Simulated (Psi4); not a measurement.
# InH$_{2}$F: single-point calculation

- system: InH$_{2}$F, SMILES [F][InH2]
- method: wB97X-D/STO-6G, RKS, ZORA (Psi4 1.11)

The geometry comes from this level: PBE0-D4/def2-TZVP.

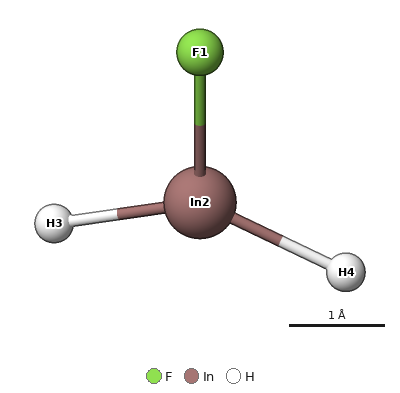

The structure as given in the input (ball-and-stick view, seen at an oblique angle; atoms are numbered from 1 in the order of the input). Sticks mark near contacts. Bond lengths as drawn: F–In 1.96 Å and H–In 1.70 Å.

### Input (calc.in)
```
memory 1.6 GB

molecule molecule1 {
  0 1
  F     -3.08365509    -1.18939362     0.35640235
  In     0.36736276     0.09883268    -0.04969980
  H      2.46476978    -1.82377468     1.45112069
  H      0.35640235     2.80038514    -1.79599571
  units au
  no_reorient
  no_com
}

set basis STO-6G
set reference rks
set scf_type direct
set diis_max_vecs 20
set print 2
set relativistic zora

energy("wb97x-d")
```

Run on 1 thread of Intel Xeon (Sapphire Rapids), 16 GiB of memory available, shared host.

Launched with:
```bash
psi4 calc.in calc.out -n 1
```

### Output
```
Psi4 1.11 release

Relativistic analytic gradients are not implemented yet, re-routing to finite differences.

   => Loading Basis Set <=

    Name: STO-6G
    Role: ORBITAL
    Keyword: BASIS

   => WB97X-D: Empirical Dispersion <=

    Chai and Head-Gordon Dispersion Correction

        s6 =       1.000000

         ---------------------------------------------------------
                                   SCF
                              RKS Reference
                        1 Threads,   1525 MiB Core
         ---------------------------------------------------------

  ==> Geometry <==

    Molecular point group: c1
    Full point group: C1

    Geometry (in Bohr), charge = 0, multiplicity = 1:

       Center              X                  Y                   Z               Mass
    ------------   -----------------  -----------------  -----------------  -----------------
         F           -3.083655090000    -1.189393620000     0.356402350000    18.998403162730
         IN           0.367362760000     0.098832680000    -0.049699800000   114.903878776000
         H            2.464769780000    -1.823774680000     1.451120690000     1.007825032230
         H            0.356402350000     2.800385140000    -1.795995710000     1.007825032230

  Running in c1 symmetry.

  Rotational constants: A =      3.25227  B =      0.26025  C =      0.24114 [cm^-1]
  Rotational constants: A =  97500.46931  B =   7802.00798  C =   7229.22339 [MHz]
  Nuclear repulsion =  152.791766769114588

  Charge       = 0
  Multiplicity = 1
  Electrons    = 60
  Nalpha       = 30
  Nbeta        = 30

  ==> Algorithm <==

  SCF Algorithm Type is DIRECT.
  DIIS enabled.
  MOM disabled.
  Fractional occupation disabled.
  Guess Type is SAD.
  Energy threshold   = 1.00e-06
  Density threshold  = 1.00e-06
  Integral threshold = 1.00e-12

  ==> Primary Basis <==

  -AO BASIS SET INFORMATION:
    Name                   = STO-6G
    Blend                  = STO-6G
    Total number of shells = 16
    Number of primitives   = 96
    Number of AO           = 36
    Number of SO           = 34
    Maximum AM             = 2
    Spherical Harmonics    = TRUE

  -Contraction Scheme:
    Atom   Type   All Primitives // Shells:
   ------ ------ --------------------------
       1     F     12s 6p // 2s 1p
       2    IN     30s 24p 12d // 5s 4p 2d
       3     H     6s // 1s
       4     H     6s // 1s

  ==> DFT Potential <==

   => LibXC <=

    Version 7.1.2

   => Composite Functional: WB97X-D <=

    wB97X-D Hyb-GGA Exchange-Correlation Functional

    Deriv               =              1
    GGA                 =           TRUE
    Meta                =          FALSE

    Exchange Hybrid     =           TRUE
    MP2 Hybrid          =          FALSE

   => Exchange-Correlation Functionals <=

    1.0000   wB97X-D range-separated functional

   => Exact (HF) Exchange <=

    0.7780            HF,LR [omega = 0.2000]
    0.2220               HF

   => LibXC Density Thresholds  <==

    XC_HYB_GGA_XC_WB97X_D:  1.00E-14

   => XC_HYB_GGA_XC_WB97X_D Functional <=

    wB97X-D range-separated functional
    GGA   =           TRUE
    Meta  =          FALSE
    LRC   =           TRUE
    Alpha =   1.000000E+00
    Omega =   2.000000E-01

   => Molecular Quadrature <=

    Radial Scheme          =       TREUTLER
    Pruning Scheme         =           NONE
    Nuclear Scheme         =       TREUTLER

    Blocking Scheme        =         OCTREE
    BS radius alpha        =              1
    Pruning alpha          =              1
    Radial Points          =             75
    Spherical Points       =            302
    Total Points           =          85853
    Total Blocks           =            703
    Max Points             =            256
    Max Functions          =             33
    Weights Tolerance      =       1.00E-15

   => Loading Basis Set <=

    Name: (STO-6G AUX)
    Role: JKFIT
    Keyword: DF_BASIS_SCF

  Starting with a DF guess...

  ==> Integral Setup <==

  DFHelper Memory: AOs need 0.009 GiB; user supplied 1.062 GiB.
  SCF_SUBTYPE=INCORE selected. In-core MEM_DF algorithm will be used.
  Using in-core AOs.

  ==> MemDFJK: Density-Fitted J/K Matrices <==

    J tasked:                   Yes
    K tasked:                   Yes
    wK tasked:                  Yes
    Omega:                2.000E-01
    Memory [MiB]:              1087
    Algorithm:                 Core
    Schwarz Cutoff:           1E-12
    Mask sparsity (%):       2.4221
    Fitting Condition:        1E-10

   => Auxiliary Basis Set <=

  -AO BASIS SET INFORMATION:
    Name                   = (STO-6G AUX)
    Blend                  = DEF2-UNIVERSAL-JKFIT
    Total number of shells = 83
    Number of primitives   = 102
    Number of AO           = 442
    Number of SO           = 331
    Maximum AM             = 5
    Spherical Harmonics    = TRUE

  -Contraction Scheme:
    Atom   Type   All Primitives // Shells:
   ------ ------ --------------------------
       1     F     14s 10p 6d 2f 1g // 10s 8p 4d 2f 1g
       2    IN     13s 12p 11d 8f 6g 3h // 11s 10p 10d 7f 5g 3h
       3     H     4s 2p 2d // 2s 2p 2d
       4     H     4s 2p 2d // 2s 2p 2d

  Cached 100.0% of DFT collocation blocks in 0.055 [GiB].

 OEINTS: Using relativistic (ZORA) kinetic integrals.

        ____  ____  ___  ___
       /_  / / __ \/ _ \/ _ |
        / /_/ /_/ / , _/ __ |
       /___/\____/_/|_/_/ |_|
      ========================

  ==> ZORA Details <==
    Total number of grid points: 948019
    Total number of batches: 6307
    Using 1 thread(s)

  Minimum eigenvalue in the overlap matrix is 3.0996837280E-01.
  Reciprocal condition number of the overlap matrix is 1.7365112316E-01.
    Using symmetric orthogonalization.

  ==> Pre-Iterations <==

  SCF Guess: Superposition of Atomic Densities via on-the-fly atomic UHF (no occupation information).

   -------------------------
    Irrep   Nso     Nmo
   -------------------------
     A         34      34
   -------------------------
    Total      34      34
   -------------------------

  ==> Iterations <==

                           Total Energy        Delta E     RMS |[F,P]|

   @DF-RKS iter SAD: -6124.93476735520017   -6.12493e+03   0.00000e+00
   @DF-RKS iter   1: -6127.11984573022983   -2.18508e+00   1.59218e-02 ADIIS/DIIS
   @DF-RKS iter   2: -6127.32227360384240   -2.02428e-01   7.69257e-03 ADIIS/DIIS
   @DF-RKS iter   3: -6127.38926852608256   -6.69949e-02   2.21302e-03 ADIIS/DIIS
   @DF-RKS iter   4: -6127.39447615416429   -5.20763e-03   3.15069e-04 ADIIS/DIIS
   @DF-RKS iter   5: -6127.39468589315129   -2.09739e-04   1.09515e-04 ADIIS/DIIS
   @DF-RKS iter   6: -6127.39471973744730   -3.38443e-05   2.42158e-05 DIIS
   @DF-RKS iter   7: -6127.39472086682053   -1.12937e-06   1.80350e-06 DIIS
   @DF-RKS iter   8: -6127.39472087529157   -8.47103e-09   2.78557e-07 DIIS

  DF guess converged.

  ==> DirectJK: Integral-Direct J/K Matrices <==

    J tasked:                  Yes
    K tasked:                  Yes
    wK tasked:                 Yes
    Omega:               2.000E-01
    Integrals threads:           1
    Screening Type:           CSAM
    Screening Cutoff:        1E-12
    Incremental Fock:           No

   @RKS iter   9: -6006.51481335850258   -6.00651e+03   3.36237e-02 ADIIS/DIIS
   @RKS iter  10: -6006.53835634065945   -2.35430e-02   6.64954e-04 ADIIS/DIIS
   @RKS iter  11: -6006.53884177545842   -4.85435e-04   1.44695e-04 ADIIS/DIIS
   @RKS iter  12: -6006.53886718777812   -2.54123e-05   8.72028e-05 DIIS
   @RKS iter  13: -6006.53887524214406   -8.05437e-06   2.48249e-05 DIIS
   @RKS iter  14: -6006.53887599539758   -7.53254e-07   2.72185e-06 DIIS
   @RKS iter  15: -6006.53887602232226   -2.69247e-08   5.58609e-07 DIIS
  Energy and wave function converged.

  ==> Post-Iterations <==

   Electrons on quadrature grid:
      Ntotal   =   59.9999679282 ; deviation = -3.207e-05

    Orbital Energies [Eh]
    ---------------------

    Doubly Occupied:

       1A   -1047.220827     2A   -155.189723     3A   -139.186099
       4A   -139.185263     5A   -139.184733     6A    -28.913889
       7A    -24.746292     8A    -24.273365     9A    -24.268166
      10A    -24.267985    11A    -15.843525    12A    -15.842136
      13A    -15.841669    14A    -15.838188    15A    -15.837993
      16A     -3.963141    17A     -2.731731    18A     -2.718875
      19A     -2.718185    20A     -1.078986    21A     -0.432874
      22A     -0.388341    23A     -0.380856    24A     -0.368416
      25A     -0.365596    26A     -0.356525    27A     -0.312482
      28A     -0.257656    29A     -0.244506    30A     -0.221345

    Virtual:

      31A      0.140353    32A      0.270686    33A      0.330909
      34A      0.519570

    Final Occupation by Irrep:
              A
    DOCC [    30 ]
    NA   [    30 ]
    NB   [    30 ]

  @RKS Final Energy: -6006.53887602232226

   => Energetics <=

    Nuclear Repulsion Energy =            152.7917667691145880
    One-Electron Energy =               -8547.0191488903492427
    Two-Electron Energy =                2514.8784046616851811
    DFT Exchange-Correlation Energy =    -127.1894829807893501
    Empirical Dispersion Energy =          -0.0004155819827730
    VV10 Nonlocal Energy =                  0.0000000000000000
    Total Energy =                      -6006.5388760223213467

Computation Completed

Properties will be evaluated at   0.000000,   0.000000,   0.000000 [a0]

Properties computed using the SCF density matrix

 Multipole Moments:

 ------------------------------------------------------------------------------------
     Multipole            Electronic (a.u.)      Nuclear  (a.u.)        Total (a.u.)
 ------------------------------------------------------------------------------------

 L = 1.  Multiply by 2.5417464519 to convert [e a0] to [Debye]
 Dipole X            :          7.2369786           -6.9309484            0.3060302
 Dipole Y            :          4.9993375           -4.8851308            0.1142067
 Dipole Z            :         -0.4634790            0.4274559           -0.0360230
 Magnitude           :                                                    0.3286263

 ------------------------------------------------------------------------------------

	total time  =         24 seconds =       0.40 minutes

    Psi4 run time: 0:00:24.00
```

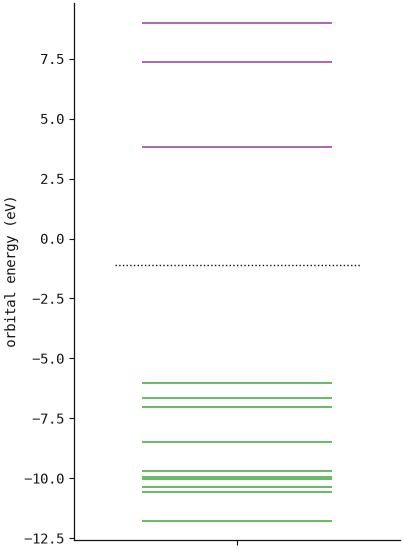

Orbital energies near the frontier; the dotted line parts filled from empty levels, and levels within 0.02 eV of each other stand side by side. Highest filled −6.02 eV, lowest empty 3.82 eV, 9.84 eV apart.

### Results in brief

```json
{"quantity": "outcome", "value": "converged"}
{"quantity": "total energy", "value": "−6006.538876 hartree"}
{"quantity": "dispersion energy", "value": "−0.000416 hartree"}
{"quantity": "basis functions", "value": "34"}
{"quantity": "HOMO", "value": "−6.02 eV"}
{"quantity": "LUMO", "value": "3.82 eV"}
{"quantity": "dipole moment", "value": "0.84 D"}
{"quantity": "wall time", "value": "26 s"}
{"quantity": "peak memory", "value": "0.38 GiB"}
```

### Remarks

Settings noted for this run: diis_max_vecs set to 20; print set to 2.
